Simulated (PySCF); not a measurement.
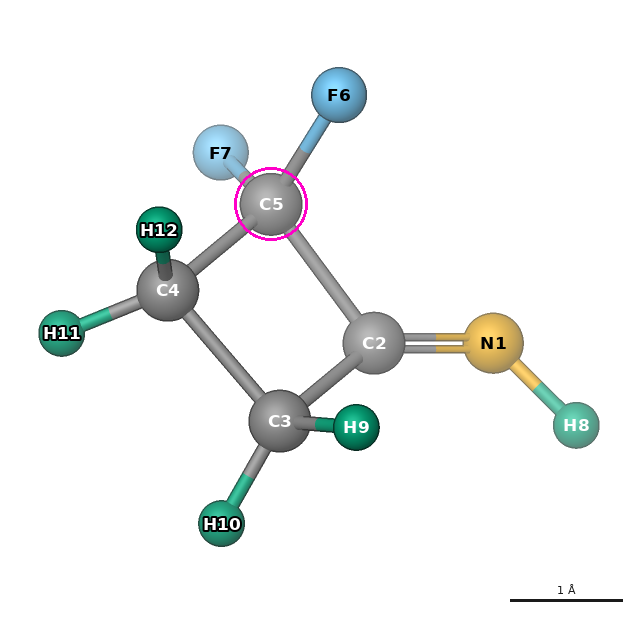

Orthographic view. Atoms fade into the background with distance from the viewer. Geometry: a frame of a GFN2-xTB molecular-dynamics simulation, not a minimum.

**Which atoms are bonded to the circled atom?**

The circled atom is C5; it is bonded to C2, C4, F6, F7.

**What is the shortest path along bonds from the circled atom to H8?**

C5–C2–N1–H8, 3 bonds; through space the two are 3.44 Å apart.

**Of C3 and H9, which is nearer the viewer?**

H9; the bond to C3 points away from the viewer, so it looks shorter than its 1.09 Å.

The PBE0/pcSseg-1 NMR shielding run behind this (12 atoms in its input) took 12 s of wall time on one thread of Intel Xeon Platinum 8581C, with a peak memory of 0.77 GiB. The host was shared with other jobs.
